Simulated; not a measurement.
# Band structure of 1T-BiTeBr monolayer

1T-BiTeBr monolayer; a = 4.270 Å in the plane. These bands were calculated with the PBE functional (a plane-wave cutoff of 420 eV and 12 × 12 × 1 k-points). Zero is the top of the valence band.

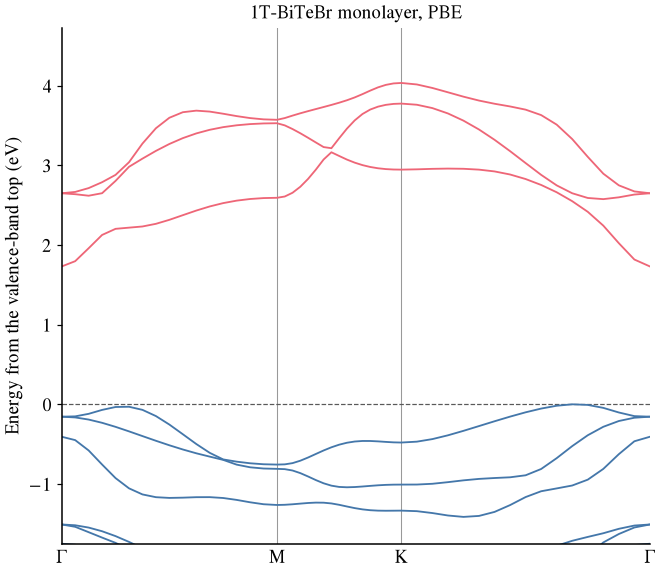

On the lines shown, the highest filled state is between Γ and K (about 31 % of the way from Γ), the lowest empty one at Γ. That makes an indirect gap of 1.73 eV. Vertical transitions start at 1.89 eV, at Γ. PBE as a rule gives too small a gap, so the measured one is probably larger. Spin–orbit coupling is left out.

```
point  highest filled (eV)  lowest empty (eV)  difference (eV)
    Γ                −0.16               1.73             1.89
    M                −0.76               2.59             3.35
    K                −0.48               2.95             3.43
```

Run time: 14 s on 2 threads of Arm Neoverse V2, shared host (SCF, bands and DOS, PBE-D3(BJ), BiTeBr, 3 atoms, k-mesh 12×12×1, cutoff 420 eV).
